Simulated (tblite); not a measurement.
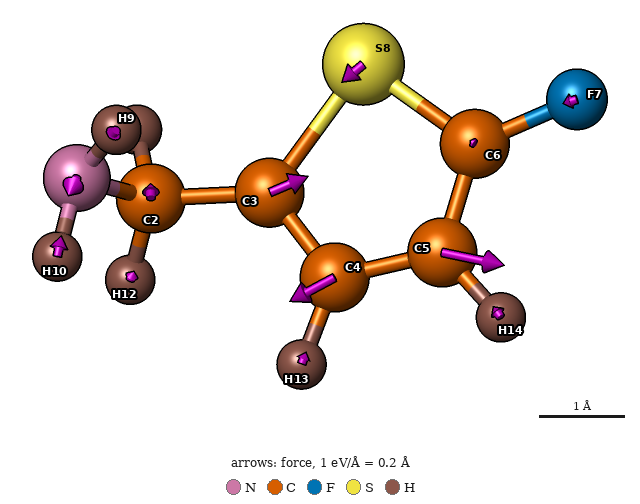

Starting geometry of C5H6FNS with the computed forces as purple arrows. A ball-and-stick model, seen at a tilt.

All numbers below come from tblite 0.8.0, GFN2-xTB geometry optimisation, gas phase. 

> What follows when this structure is relaxed?

It isn't relaxed: the largest force vector, on a C atom, is 4.11 eV/Å. The final displacements have little in common with the starting forces (cosine between the two patterns 0.22). Over 69 geometry steps the energy falls by 14.3 kcal/mol. The atom that moves furthest after the best rigid fit is an H atom (0.56 Å). Largest moves by element: H 0.56 Å, F 0.29 Å, S 0.27 Å, C 0.20 Å, N 0.02 Å. Near-neighbour distances that change, for instance: C–S 1.890 → 1.742 Å, C–C 1.351 → 1.415 Å, H–N 1.053 → 1.015 Å, C–H 1.111 → 1.074 Å. Among the angles between lasting bonds that change: C–C–S 127.4° → 120.2°, C–C–S 104.8° → 111.4°, C–C–C 117.0° → 111.2°. Groups turn about C–N by about 30°. Cost: 0.4 s on 1 thread of Arm Neoverse V1, with other jobs on the host.
